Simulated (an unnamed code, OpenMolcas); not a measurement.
Computed against measured: atomisation enthalpy at 298 K

9 molecules with halogens; the atomisation enthalpy at 298 K in kJ/mol, computed less measured. Shapes, held fixed at every level: PBE0-D4/def2-TZVP. Flexible molecules stand in one conformer, not always the lowest. Thermal terms are harmonic and unscaled (PBE0-D4/def2-TZVP); the spin-orbit lowering of the free atoms is taken from their spectra. Programs: unnamed code, OpenMolcas 26.06. Measured values: Active Thermochemical Tables, NIST-JANAF tables.

Levels: A = HF/STO-3G; B = M06-2X/def2-SVPD; C = MP2/def2-SVP; D = CCSD/def2-TZVPP.

```csv
molecule,from tabulated heats,A,B,C,D
AlClF2 (SMILES [F][Al]([F])[Cl]),1609,-375,-34,-32,-75
B(OH)F2,2280,-639,+35,+7,-90
CH2Br2 (dibromomethane),1373,-166,-23,-81,-72
CH2BrCl (bromochloromethane),1431,-210,-14,-86,-77
CHBrClF (bromochlorofluoromethane),1479,-420,-7,-69,-101
CHCl2F (dichlorofluoromethane),1541,-471,+2,-68,-103
CHF3 (SMILES FC(F)F),1869,-689,+21,-17,-94
C2HF3 (trifluoroethylene),2378,-808,+49,-22,-130
"C2H4F2 (1,2-difluoroethane)",2915,-525,+22,-100,-121
```

(1) Sum up the errors.

Answers

(1) 
```tsv
level	kind	mean error	mean absolute error	worst case
HF/STO-3G	Hartree–Fock	-478.1	478.1	C2HF3
M06-2X/def2-SVPD	global hybrid	+5.7	23.0	C2HF3
MP2/def2-SVP	perturbation theory	-52.0	53.6	C2H4F2
CCSD/def2-TZVPP	coupled cluster or CI	-95.9	95.9	C2HF3
```

On this set M06-2X/def2-SVPD has the smallest mean absolute error and HF/STO-3G the largest. HF/STO-3G is too low in 9 of 9; MP2/def2-SVP is too low in 8 of 9; CCSD/def2-TZVPP is too low in 9 of 9. The heats of AlClF2 come from older tables and can be uncertain by 10 kJ/mol or more. The molecules' own spin-orbit binding is left out, so errors for heavy halides read too negative. Heats of the atoms come from ATcT where it has them, that of boron, 570 kJ/mol, from recent work. The levels differ in basis as well as in method. The tabulated values of B(OH)F2, C2HF3 are in doubt (older tables, estimates, or at odds with other calculations) and kept here. Over the 7 molecules whose values aren't doubted the mean absolute errors are A 408.0; B 17.6; C 64.7; D 91.9. A functional in a double-zeta set wins here by errors that cancel. For HF/STO-3G the error tends to grow with the atomisation enthalpy. Hartree–Fock lacks correlation and underbinds. Correlated wave functions converge slowly with the basis. CCSD also lacks the triples, which bind further. Relativity is left out for Br. Outer-core shells of Br are correlated, in sets that cover them unevenly. The set is small.

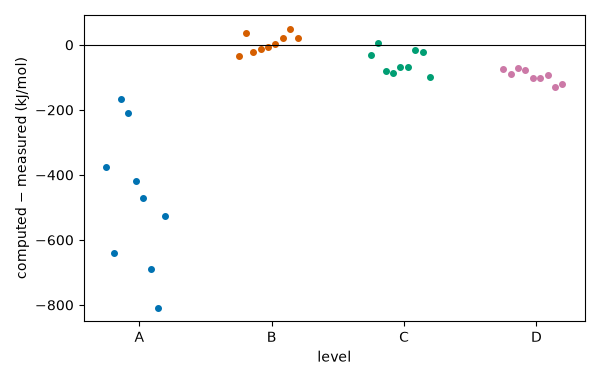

Errors of each level, one point a molecule.

Cost (wall time): PBE0-D4/def2-TZVP vibrational analysis in the unnamed code (9 runs, 4 to 8 atoms), 11 to 66 s each on 2 to 4 threads. Some hosts were shared, and the unnamed code was a development build.
